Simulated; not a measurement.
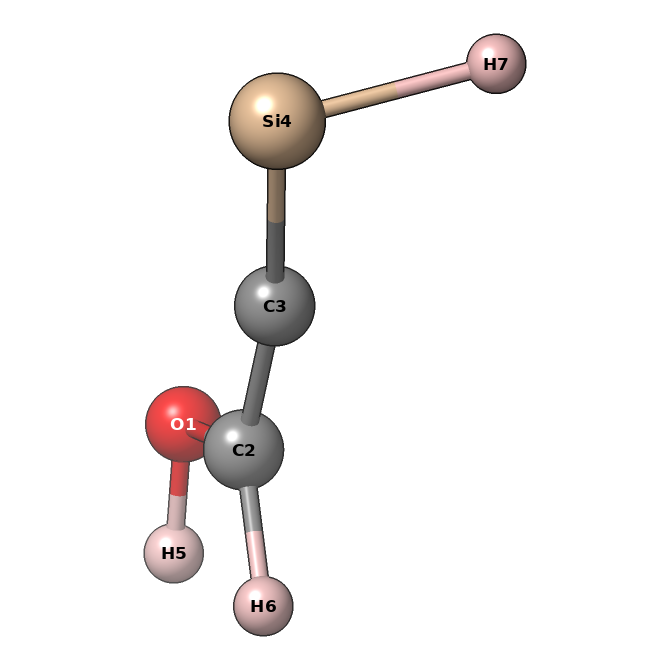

O1 lies behind C2. The molecule seen a little off the C2–O1 bond, C2 in front. Atoms fade into the background with distance from the viewer. The species has charge −1 and is a spin singlet. Computed geometry: PBE-D4/def2-SVPD optimisation. No frequency run is at hand to confirm it as a minimum.

What is the torsion angle C3–C2–O1–H5? The sign is positive where the front bond must turn clockwise to cover the back bond.

Answer. 179°, antiperiplanar (anti).

A run of the calculation behind this (7 atoms in its input) took 62 s on 2 threads of Intel Xeon Platinum 8259CL. The host was shared with other jobs. The program was a development build.
